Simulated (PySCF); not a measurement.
# AlNH3OF (SMILES [NH2][Al]([OH])[F]) at 6 levels

Wanted: a comparison of 6 runs (CCSD(T)/STO-3G, CCSD(T)/3-21G, CCSD(T)/6-31G, CCSD(T)/6-31G*, CCSD(T)/6-31G**, CCSD(T)/6-311G**) of AlNH3OF. 

The results are computed with PySCF 2.14.0.

**1. Starting point**

AlNH3OF has 7 atoms, charge 0, and is taken as a singlet. SMILES: `[NH2][Al]([OH])[F]`. The coordinates come from a PBE0-D4/def2-TZVP relaxation. This is one conformer, not always the lowest.

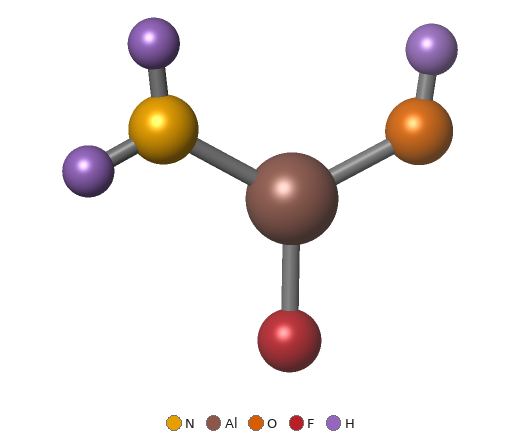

Viewed from a chosen angle; nitrogen amber, aluminium brown, oxygen orange, fluorine red, hydrogen purple.

**2. The energy at CCSD(T)/STO-3G (run 1)**

Input file job.py:

```python
# [NH2][Al]([OH])[F]
from pyscf import gto, scf, cc

mol = gto.M(
    atom='''
N   -0.569800   0.926800  -0.530800
Al  -0.133300  -0.630000   0.151800
O    1.368400  -1.004200   0.819000
F   -1.265600  -1.822100   0.146500
H   -1.473200   1.130200  -0.925100
H    0.029600   1.732300  -0.586700
H    2.105200  -0.401000   0.879500
''',
    max_memory=1860,
    verbose=4,
    spin=0,
    charge=0,
    basis='sto-3g',
)

mf = scf.RHF(mol)
mf.conv_tol = 1e-10
mf.kernel()
if not mf.converged:
    mf = mf.newton().run(mf.mo_coeff, mf.mo_occ)

mycc = cc.CCSD(mf, frozen=8)
mycc.kernel()
e_t = mycc.ccsd_t()
energy = mycc.e_tot + e_t
print('Final energy', energy)
```

Run with:

```bash
$ OMP_NUM_THREADS=1 python job.py
```

The program printed:

```text
PySCF version 2.14.0

[... 59 lines left out ...]
converged SCF energy = -466.481442885858
[... 12 lines left out ...]
Init t2, MP2 energy = -466.596608262285  E_corr(MP2) -0.115165376426494
[... 11 lines left out ...]
CCSD converged
[... 2 lines left out ...]
Final energy -466.6296284345691
```

Run time: 0.72 s. Hardware: 1 thread of Arm Neoverse V2, shared host; peak memory 0.1 GiB.

**3. A single-point energy at CCSD(T)/3-21G (run 2)**

Input file mol.xyz:

```xyz
7
AlFH3NO
N     -0.569800     0.926800    -0.530800
Al    -0.133300    -0.630000     0.151800
O      1.368400    -1.004200     0.819000
F     -1.265600    -1.822100     0.146500
H     -1.473200     1.130200    -0.925100
H      0.029600     1.732300    -0.586700
H      2.105200    -0.401000     0.879500
```

Input file input.py:

```python
# [NH2][Al]([OH])[F]
from pyscf import gto, cc

mol = gto.M(
    atom='mol.xyz',
    max_memory=1860,
    basis='3-21g',
    verbose=3,
)

mf = mol.RHF()
mf.conv_tol = 1e-10
mf.kernel()
if not mf.converged:
    mf = mf.newton().run(mf.mo_coeff, mf.mo_occ)

mycc = cc.CCSD(mf, frozen=8)
mycc.kernel()
e_t = mycc.ccsd_t()
e_final = mycc.e_tot + e_t
print('Final energy', e_final)
```

Run with:

```bash
$ OMP_NUM_THREADS=1 python input.py
```

The program printed:

```text
converged SCF energy = -470.010313868596
E(CCSD) = -470.3932337148282  E_corr = -0.3829198462320254
CCSD(T) correction = -0.00690131848923075
Final energy -470.40013503331744
```

It took 2.1 s on 1 thread of Arm Neoverse V2, shared host; peak memory 0.14 GiB.

Runs 3 to 5 aren't shown in full; the table further down has their settings and results.

**4. A single-point energy at CCSD(T)/6-311G(d,p) (run 6)**

Input file start.xyz:

```xyz
7
AlFH3NO
N     -0.569800     0.926800    -0.530800
Al    -0.133300    -0.630000     0.151800
O      1.368400    -1.004200     0.819000
F     -1.265600    -1.822100     0.146500
H     -1.473200     1.130200    -0.925100
H      0.029600     1.732300    -0.586700
H      2.105200    -0.401000     0.879500
```

Input file run.py:

```python
# [NH2][Al]([OH])[F]
from pyscf import gto, cc

mol = gto.M(
    atom='start.xyz',
    spin=0,
    verbose=3,
    max_memory=1860,
    basis='6-311g**',
)

mf = mol.RHF()
mf.conv_tol = 1e-10
mf.kernel()
if not mf.converged:
    mf = mf.newton().run(mf.mo_coeff, mf.mo_occ)

mycc = cc.CCSD(mf, frozen=8)
mycc.kernel()
e_t = mycc.ccsd_t()
etot = mycc.e_tot + e_t
print(f'total energy: {etot:.8f} hartree')
```

Run with:

```bash
$ OMP_NUM_THREADS=1 python run.py
```

The program printed:

```text
converged SCF energy = -472.659237978135
E(CCSD) = -473.3246125028824  E_corr = -0.6653745247477778
CCSD(T) correction = -0.0166073826457181
total energy: -473.34121989 hartree
```

Wall time 47 s (1 thread of Arm Neoverse V2, shared host); peak memory 0.59 GiB.

**5. Overview of the runs**

```
run                                  level  energy (Eh)  dipole moment (D) of the reference  HOMO energy (eV)  LUMO energy (eV)  wall time
  1                         CCSD(T)/STO-3G  -466.629628                                2.16             -7.89             10.95     0.72 s
  2                          CCSD(T)/3-21G  -470.400135                                4.20            -10.92              3.41      2.1 s
  3                          CCSD(T)/6-31G  -472.883245                                4.54            -11.44              2.47      2.1 s
  4   CCSD(T)/6-31G* (spherical functions)  -473.155324                                3.72            -11.10              2.78      8.7 s
  5  CCSD(T)/6-31G** (spherical functions)  -473.188568                                3.70            -11.10              2.78       15 s
  6                       CCSD(T)/6-311G**  -473.341220                                3.80            -11.21              2.74       47 s
```

**6. Summary of results**

| quantity | value |
| --- | --- |
| run 6: total energy | -473.34122 Eh |
| run 6: dipole moment (Hartree–Fock density) | 3.80 D |
| run 6: HOMO energy (Hartree–Fock orbitals) | -11.21 eV |
| run 6: LUMO energy (Hartree–Fock orbitals) | 2.74 eV |
| run 6: HOMO–LUMO gap (Hartree–Fock orbitals) | 13.95 eV |
| run 6: correlation energy (8 core orbitals frozen) | -682.0 mEh |
| run 6: (T) correction | -16.61 mEh |
| run 6: T1 diagnostic | 0.012 |

In words: In run 1 the basis is minimal, so the values are rough. All runs together took 75 s, the longest 47 s.
